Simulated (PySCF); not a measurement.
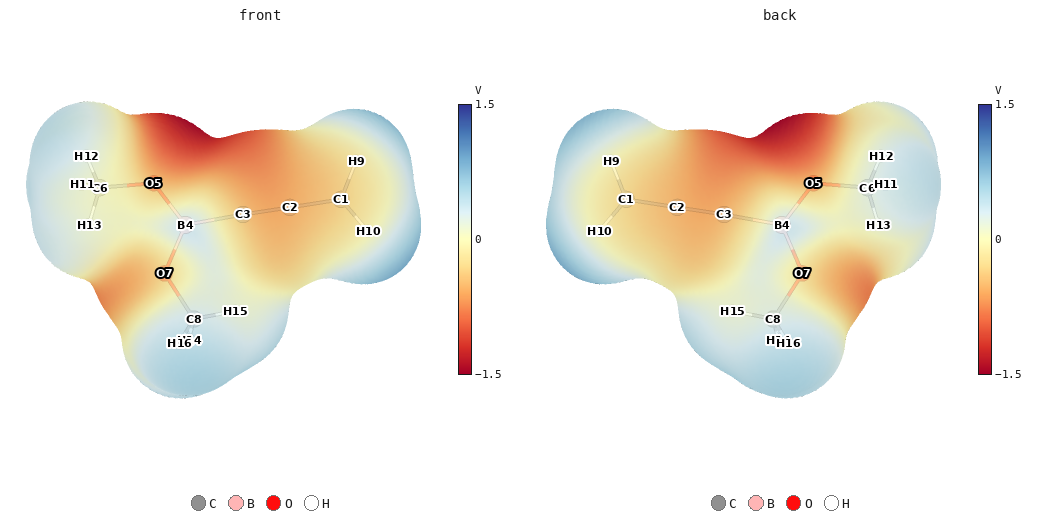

Figure. C₅H₈BO₂ (SMILES [CH2]C#CB(OC)OC) (doublet). The molecular electrostatic potential painted on the density surface at 0.001 e/bohr³, seen from the front and from behind; the colour scale runs from red (negative) to blue (positive).

Geometry: GFN2-xTB.

Theory: PySCF 2.14.0, density-fitted response routines, UKS B3LYP, pcH-1 on B C H O, non-relativistic, mean-field spin-orbit, GIAO.

| atom | x (Å) | y (Å) | z (Å) |
| --- | --- | --- | --- |
| C | 3.6299 | -0.6517 | -0.1844 |
| C | 2.3370 | -0.3044 | -0.0516 |
| C | 1.1552 | 0.0182 | 0.0742 |
| B | -0.3172 | 0.3799 | 0.2115 |
| O | -0.6172 | 1.4980 | 0.9176 |
| C | -1.9379 | 1.9393 | 1.1169 |
| O | -1.3290 | -0.3644 | -0.3275 |
| C | -1.1332 | -1.5445 | -1.0570 |
| H | 4.4132 | -0.0051 | 0.1692 |
| H | 3.9081 | -1.5831 | -0.6459 |
| H | -2.1816 | 2.7060 | 0.3760 |
| H | -1.9969 | 2.3751 | 2.1164 |
| H | -2.6511 | 1.1182 | 1.0260 |
| H | -1.6033 | -2.3747 | -0.5225 |
| H | -0.0711 | -1.7627 | -1.1969 |
| H | -1.6127 | -1.4350 | -2.0335 |

Where is the surface potential most negative and most positive?

The most negative region (about −1.5 V) lies over O5, the most positive (about +0.8 V) over H10. O5 is a likely acceptor of a hydrogen bond.

Time and hardware: the PySCF run behind this (16 atoms in its input) needed 1.9 min on one thread of Arm Neoverse N1, with a peak memory of 1 GiB. The host was shared, so the time is rough.
